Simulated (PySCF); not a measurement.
**C₈H₁₄F₄: density, localisation and related maps**

The calculation's input:

```
{"job": {"xc": "B97-2", "basis": "6-31G*", "kind": "nmr", "pop": true}, "charge": 0, "multiplicity": 1}
C      4.158766     0.278291     0.072869
C      2.795533     0.129275     0.729481
F      2.742341    -1.106041     1.358438
C      1.644831     0.215733    -0.269347
C      0.283439     0.116610     0.417009
C     -0.851475     0.145282    -0.603181
C     -2.237563     0.144613     0.053727
C     -2.571294    -1.173288     0.749950
C     -3.289777     0.417523    -1.013148
F     -3.098223     1.594227    -1.634958
F     -4.532978     0.465646    -0.507065
F     -3.308682    -0.516935    -1.975260
H      4.276739    -0.462798    -0.713901
H      4.256189     1.271661    -0.354527
H      4.944135     0.130373     0.809735
H      2.667508     0.867552     1.532616
H      1.725657     1.160901    -0.807920
H      1.748972    -0.598883    -0.988781
H      0.167763     0.949345     1.114869
H      0.250955    -0.811126     0.988497
H     -0.752072     1.045365    -1.215120
H     -0.771538    -0.719280    -1.265540
H     -2.307431     0.972301     0.768035
H     -1.890394    -1.342003     1.578006
H     -2.485753    -2.001194     0.049675
H     -3.586694    -1.150539     1.139112
```

Launched as:

```sh
OMP_NUM_THREADS=1 python ens_run.py task.json out
```

Geometry: GFN2-xTB.

All numbers below come from B97-2/6-31G*, SCF density, gas phase, non-relativistic (PySCF 2.14.0).

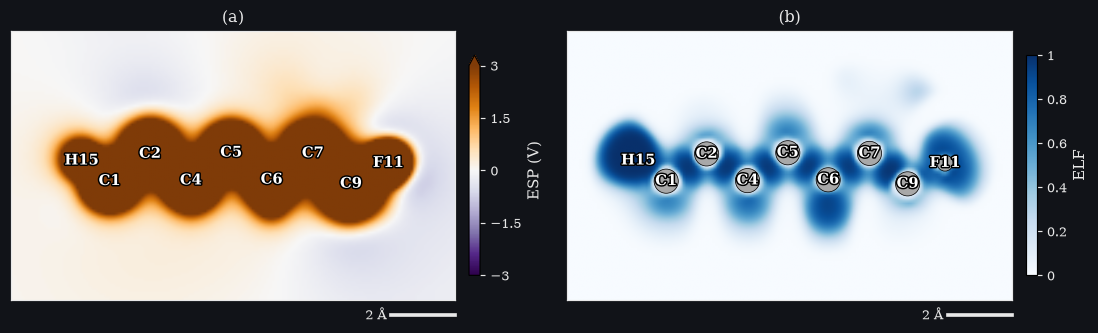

Figure 1. (a) electrostatic potential; (b) electron localisation function on the plane of atoms C2, C1 and H15. Grey discs cover the atomic cores in the ELF map.

**Describe what can be read from this map.**

- Atoms in the plane: C, F and H.
- C–F (1.34 Å): the ELF peaks at about 0.85 between the atoms, as expected for a polar covalent bond.
- C–C (1.52 Å): the ELF peaks at about 0.95 between the atoms (localised, covalent bonding).
- C–H (1.09 Å): the ELF climbs to about 1 towards the hydrogen, as it does in any bond to H; a covalent bond by its length.
- The ELF also peaks beside F11, away from the bonds: lone-pair regions.
- In this plane, outside the dense part of the molecule, the potential is most negative (−0.7 V) near F11.

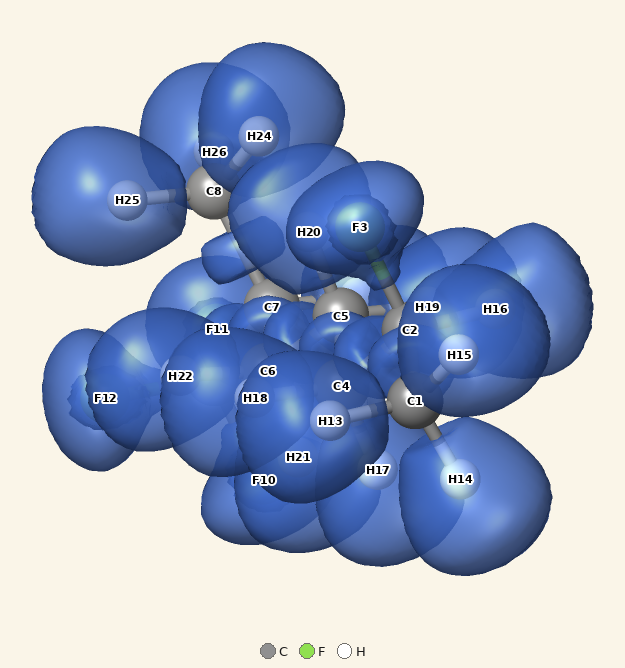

Figure 2. Isosurface of the electron localisation function at 0.75 (blue), seen at an oblique angle. Core shells and regions of very low density are left out.

**Identify the bonds, lone pairs and shells in this picture.**

The surface consists of seven regions between bonded C–C atoms (shared pairs), 14 regions around hydrogen nuclei and four regions on F in which the atom's valence shell and bonds are merged.

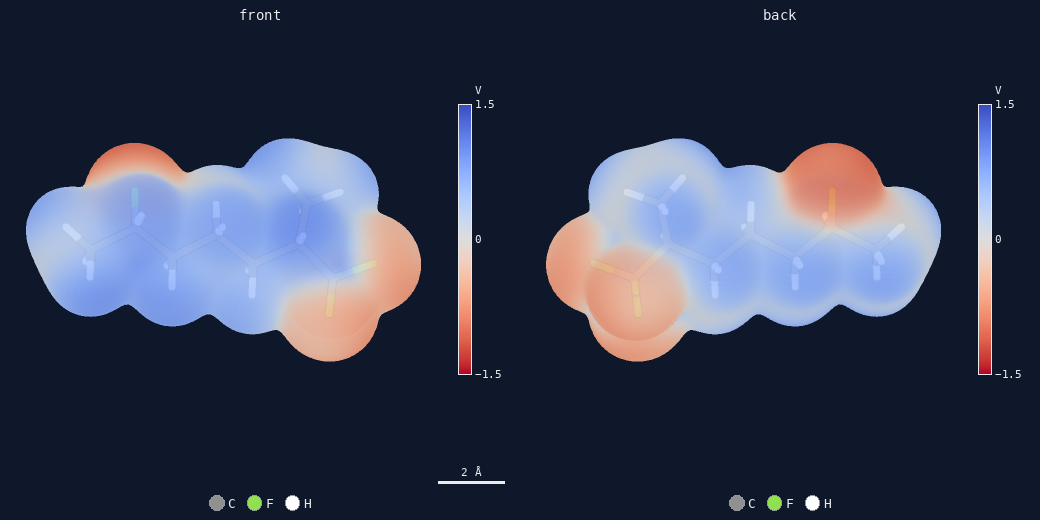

Figure 3. The electrostatic potential painted on the density surface at 0.002 e/bohr³, seen from the front and from behind; red is negative and blue positive.

**Where is the surface potential most negative and most positive?**

The most negative region (about −1.0 V) lies over F3, the most positive (about +0.9 V) over H14 and H23.

**How polar is the molecule by this calculation?**

Its dipole moment is 2.04 D.

Time and hardware: the B97-2/6-31G* NMR shielding run behind this (26 atoms in its input) took 71 s on one thread of Arm Neoverse V1, with a peak memory of 1 GiB. The host was shared with other jobs.
